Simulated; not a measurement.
Single-point calculation, with input and output: InAs

The run: single-point calculation of InAs (F-43m, 4 atoms in the cell). Method and program: DFT, PBE, PAW with the program's default frozen-core files, scalar-relativistic, no spin polarisation.

It belongs to a series of runs on one base structure; here: bulk in the slab's orientation, PAW files. Figures and captions count atoms from 1; the log counts them from 0 in places.

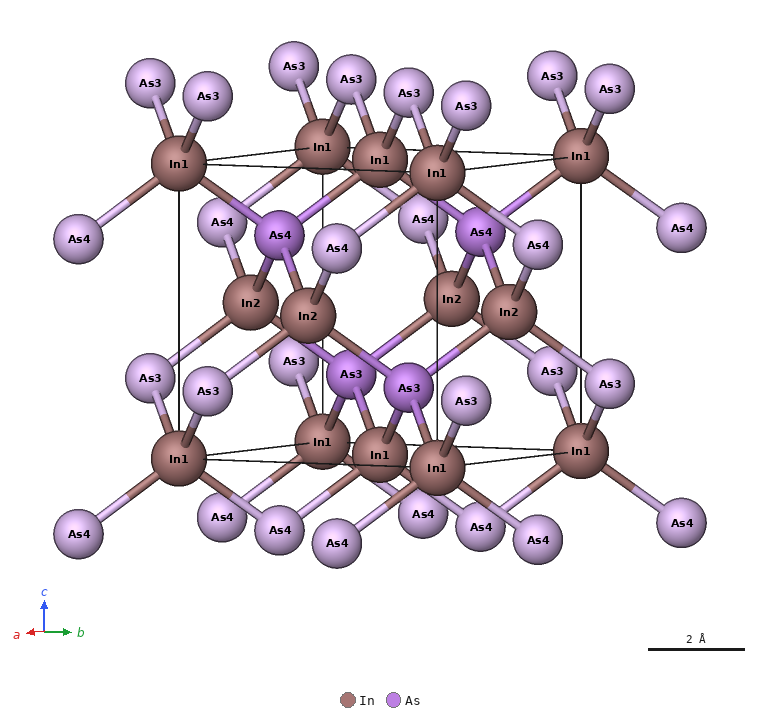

**Figure 1.** The input geometry (ball-and-stick view of the cell 2 times as large as that of the calculation, set on its symmetry axes, seen at an oblique angle; neighbours outside the cell are drawn fainter; atoms are numbered from 1 in the order of the input). Near neighbours in the crystal (not all of them lie inside the picture): In has 4 As at 2.68 Å; As has 4 In at 2.68 Å.

Input file:
```yaml
crystal:
  lattice:
    - [-3.0934757628, 3.0934757628, 0.0]
    - [0.0, 0.0, 6.1869515256]
    - [3.0934757628, 3.0934757628, 0.0]
  atoms:
    - { symbol: In, position: [0.0, 0.0, 0.0] }
    - { symbol: In, position: [0.5, 0.5, 0.5] }
    - { symbol: As, position: [0.0, 0.25, 0.5] }
    - { symbol: As, position: [0.5, 0.75, 0.0] }
kpoints:
  mp_grid: { grid: [6, 4, 6] }
scf:
  occupations: { method: fermi_dirac, width: 0.02 }
hamiltonian:
  xc: pbe
  pseudopotentials: { kind: paw }
output:
  forces: true
  stress: true
  eigenvalues: true
  write_density: true
  write_potential: true
  elf: true
  volumetric_format: npy
```

Command:
```bash
dft run input.yaml --threads 2 --pin off --max-ram 4096MiB --backend cpu --events-out ev --progress --plain --runs-dir out
```

The program's output:
```
Engine: dft, x86_64-unknown-linux-gnu
Pseudopotentials: kind: paw
Pseudopotential: In, paw, valence charge 13, recommended cutoff 420 eV (normal), In.paw
Pseudopotential: As, paw, valence charge 15, recommended cutoff 420 eV (normal), As.paw
Functional definition: PBE
  parameter kappa = 0.804
  parameter beta = 0.06672455060314922
  exchange = pbe_x(kappa = kappa, mu = beta*pi^2/3)
  correlation = pbe_c(beta = beta)
Crystal: 4 atoms, lattice volume = 118.413 Å³
Basis set: ecut = 420 eV, 2301 PW (Γ), exchange–correlation on 60×90×60 points (8 copies of the dense FFT grid, shifted against one another)
Bands: 34, of which v1, the nominal top of the filled ones, is band 28 counted from 1 (27 counted from 0)
Symmetry: 16 space group operations
Space group: F-43m (ITA 216), of the structure as read, at distance tolerance 4.9e-5 Å
k-points: 30 of 144 (time reversal used)
Non-local potential: In, projectors of the file, l = 0: 2, l = 1: 2, l = 2: 2, l = 3: 2
Non-local potential: As, projectors of the file, l = 0: 2, l = 1: 2, l = 2: 3, l = 3: 1
PAW form: soft (Blöchl's): semilocal exchange-correlation on the pseudo side does not see the compensation charge
PAW one-centre angular grid: In, 590 points (default); XC on 64 Gauss nodes
PAW one-centre angular grid: As, 590 points (default); XC on 64 Gauss nodes
Initial density: superposition of atomic densities (neutral atoms: chi_scale 0, normalization atom), corrected by the library's trained network
Initial wavefunctions: pseudopotential atomic-orbital guess
Functional: x = pbe(κ = 0.804, μ = 0.2195149727645171), c = pbe(β = 0.06672455060314922)
SCF iter   1: F=—  HF=-20908.933259 eV  |F-HF|=—  |Δ(HF+E_count)|=         —  Δρ=2.47e-3  dr2=1.63e-2  ethr=1.77e-3  ⟨swp⟩=6.4  Hψ=4091  notcnv=0
preconditioner: auto → Resta (q_TF=auto, 2.408 Å⁻¹)  ε∞=3.2  [insulator: Δε(μ)=0.780 eV  Ē_g=13.762 eV  σ=0.020 eV  W_gap=0.67  n_scr=28 (ndim 8)  ℏωp=20.5 eV  f_vac=0.124  D(μ)=0.47/eV (n_scr^D=0)  ε∞_Penn≈3.2]
SCF iter   2: F=—  HF=-20908.926829 eV  |F-HF|=—  |Δ(HF+E_count)|=   6.43e-3  Δρ=1.17e-3  dr2=2.88e-3  ethr=2.90e-5  ⟨swp⟩=2.0  Hψ=1925  notcnv=0  defer=55
SCF iter   3: F=—  HF=-20908.926476 eV  |F-HF|=—  |Δ(HF+E_count)|=   3.53e-4  Δρ=3.97e-4  dr2=3.69e-4  ethr=5.14e-6  ⟨swp⟩=3.0  Hψ=1623  notcnv=0  defer=55
SCF iter   4: F=—  HF=-20908.926601 eV  |F-HF|=—  |Δ(HF+E_count)|=   1.26e-4  Δρ=1.89e-4  dr2=6.79e-5  ethr=6.58e-7  ⟨swp⟩=2.0  Hψ=1150  notcnv=0  defer=55
SCF iter   5: F=—  HF=-20908.926697 eV  |F-HF|=—  |Δ(HF+E_count)|=   9.58e-5  Δρ=4.61e-5  dr2=3.03e-6  ethr=1.21e-7  ⟨swp⟩=3.0  Hψ=1806  notcnv=0  defer=55
SCF iter   6: F=—  HF=-20908.926699 eV  |F-HF|=—  |Δ(HF+E_count)|=   2.25e-6  Δρ=2.69e-5  dr2=5.98e-7  ethr=5.41e-9  ⟨swp⟩=2.0  Hψ=1806  notcnv=0  defer=55
SCF iter   7: F=-20908.926700 eV  HF=-20908.926700 eV  |F-HF|=4.49e-9  |Δ(HF+E_count)|=   8.28e-7  Δρ=6.61e-6  dr2=3.95e-8  ethr=1.79e-10  ⟨swp⟩=10.4  Hψ=7156  notcnv=0
SCF 1 converged in 7 iterations: F = -20908.926700 eV  dr2 = 3.95e-8
  greatest PAW one-centre occupation: 0.999 electrons in one spin orbital (limit 2), on the As atom at site 3 (counted from 0), in its partial waves of l = 2
```

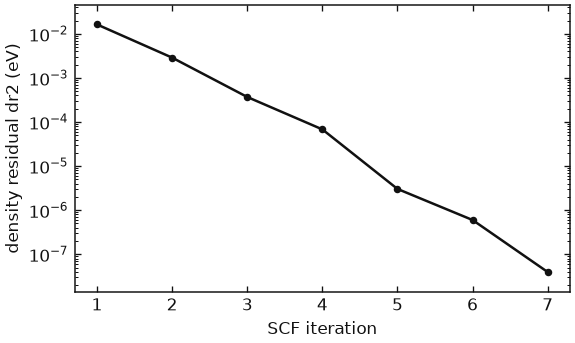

**Figure 2.** Convergence of the self-consistent field: density residual dr2 against the SCF iteration. The residual falls at every step.

```
SCF converged after 7 iterations
Free energy (F): -20908.926700 eV
Harris-Foulkes:  -20908.926700 eV  (|F-HF|=4.49e-9)
Internal energy: -20908.926139 eV  (E = F + TS)
E sigma→0 (E₀):  -20908.926420 eV
Entropy (-TS):   -0.000561 eV (-0.140 meV/atom)
Fermi energy:    6.977740 eV
--- Per-component energies (eV) ---
  E_band       = -666.047213
  E_kinetic    = 690.596723
  E_local      = -6732.941789  (includes V_loc(G=0)·N_el)
  E_nonlocal   = -606.769886
  E_hartree    = 3241.375462
  E_xc         = -587.738388
  E_vxc        = -355.407568  (∫ρ·V_xc dr)
  E_paw        = -11981.197859  (= ΣΔE_a)
  E_vpaw       = -144.264119  (= ΣTr[D̂ρ^β])
  E_aug_tail   = 0.000069  (compensation charges beyond the density's cutoff)
  E_ewald      = -4932.250470
  E_smearing   = -0.000561  (= −TS)
  E_closure    = -0.000000  (closes the sum)
  Σ components = -20908.926700   (vs F -20908.926700, Δ=0.00e0)
--- Forces (eV/Å), atoms counted from 1 ---
  atom   1  In     0.00000000     0.00000000     0.00000000
  atom   2  In     0.00000000     0.00000000     0.00000000
  atom   3  As     0.00000000     0.00000000     0.00000000
  atom   4  As     0.00000000     0.00000000     0.00000000
  max |Σ_I F_I| component: 2.26e-17 eV/Å
--- Stress (GPa, compression-positive) ---
        0.066752       0.000000      -0.000000
        0.000000       0.066752      -0.000000
       -0.000000      -0.000000      -0.055178
  P = ⅓ Tr σ = 0.0261 GPa (0.261 kbar)
--- Band table (eV; the first three rows and the last of 30) ---
  k-point 0: bands = ["-27.9378", "-27.9378", "-27.9374", "-27.9374", "-27.9364", "-27.9360", "-27.9324", "-27.9323", "-27.9300", "-27.9296", "-7.4426", "-7.3006", "-7.3006", "-7.3000", "-7.2368", "-7.2368", "-7.2300", "-7.2014", "-7.2003", "-7.1827", "-4.4794", "-2.7453", "1.4145", "4.8644", "4.8644", "6.4180", "6.9622", "6.9638", "6.9638", "8.6245", "9.0100", "10.8436", "10.8436", "10.8446"]
  k-point 1: bands = ["-27.9378", "-27.9377", "-27.9374", "-27.9374", "-27.9363", "-27.9360", "-27.9324", "-27.9323", "-27.9300", "-27.9297", "-7.4342", "-7.3188", "-7.2961", "-7.2926", "-7.2467", "-7.2409", "-7.2227", "-7.2016", "-7.2003", "-7.1865", "-4.3115", "-2.7385", "1.4713", "4.3033", "4.9289", "5.0199", "6.4856", "6.8714", "8.0773", "8.9258", "10.0569", "10.7557", "11.0117", "11.4550"]
  k-point 2: bands = ["-27.9378", "-27.9377", "-27.9376", "-27.9375", "-27.9361", "-27.9359", "-27.9323", "-27.9322", "-27.9299", "-27.9298", "-7.4158", "-7.3576", "-7.2841", "-7.2791", "-7.2613", "-7.2522", "-7.2095", "-7.2034", "-7.1978", "-7.1948", "-3.8566", "-2.8536", "1.6452", "3.3392", "3.9273", "5.4163", "5.4477", "6.5556", "8.9193", "9.2633", "11.1278", "11.5034", "11.8064", "12.0614"]
  k-point 29: bands = ["-27.9377", "-27.9377", "-27.9377", "-27.9377", "-27.9357", "-27.9357", "-27.9321", "-27.9321", "-27.9299", "-27.9299", "-7.4238", "-7.4238", "-7.2615", "-7.2615", "-7.2413", "-7.2413", "-7.2120", "-7.2120", "-7.1946", "-7.1946", "-2.7089", "-2.7089", "1.5394", "1.5394", "4.2929", "4.2929", "4.3847", "4.3847", "10.8816", "10.8816", "11.2346", "11.2346", "11.7773", "11.7773"]
```

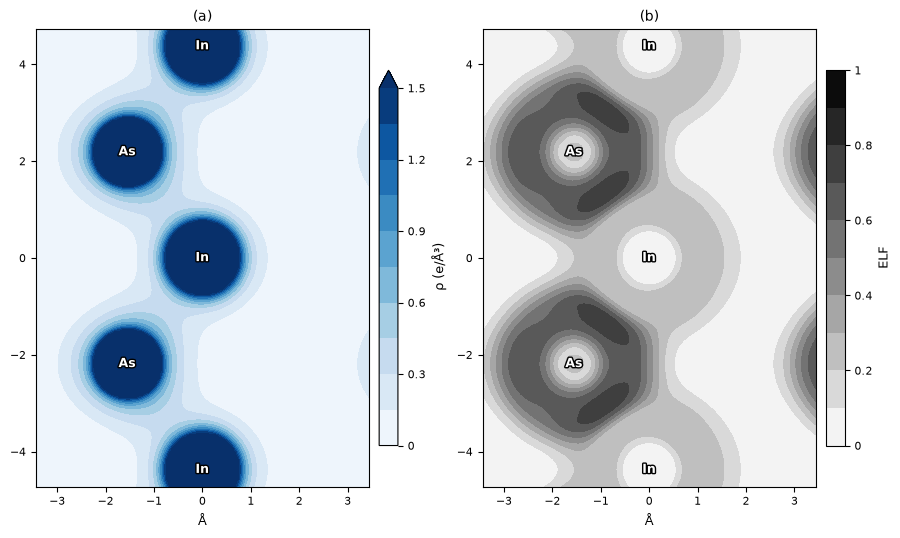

**Figure 3.** (a) valence charge density (pseudo); (b) electron localisation function on the (110) plane of the conventional cell. The section cuts through In and As sites. In–As (2.68 Å): the density is about 0.38 e/Å³ at the midpoint; the ELF peaks at about 0.75 between the atoms, as expected for localised, shared-pair bonding. Away from the nuclei the density in this plane falls to 0.01 e/Å³ at its lowest. The fields are those of the smooth PAW valence density.

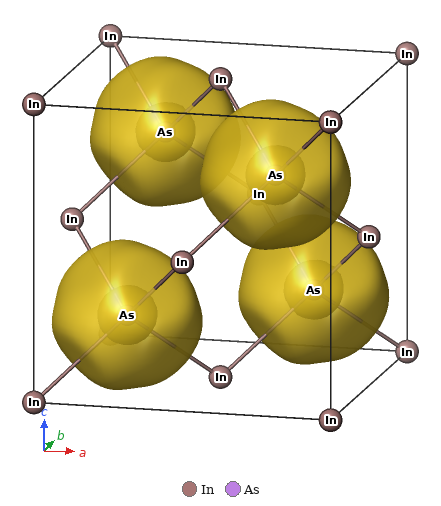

**Figure 4.** Isosurface of the electron localisation function at 0.5 (yellow), seen slightly off an axis. Only the valence region is drawn (cores and ρ < 0.01 e/Å³ removed). Sticks mark near contacts. The outline is the cell set on symmetry axes. Along the contacts the grid gives the following. In–As (2.68 Å): the ELF peaks at about 0.75 between the atoms, which marks localised, shared-pair bonding.

Results in brief:

```tsv
quantity	value
outcome	converged
space group (tolerance 0.01 Å)	F-43m (216)
electrons treated	56
free energy	−20908.9267 eV
Fermi energy	6.978 eV
pressure	0.03 GPa
largest force (length of the vector)	under 0.001 eV/Å
hardware	2 threads of Intel Xeon (Granite Rapids), 64 GiB of memory available, shared host
wall time	3.5 s (CPU time 6.5 s)
peak memory	0.42 GiB
```
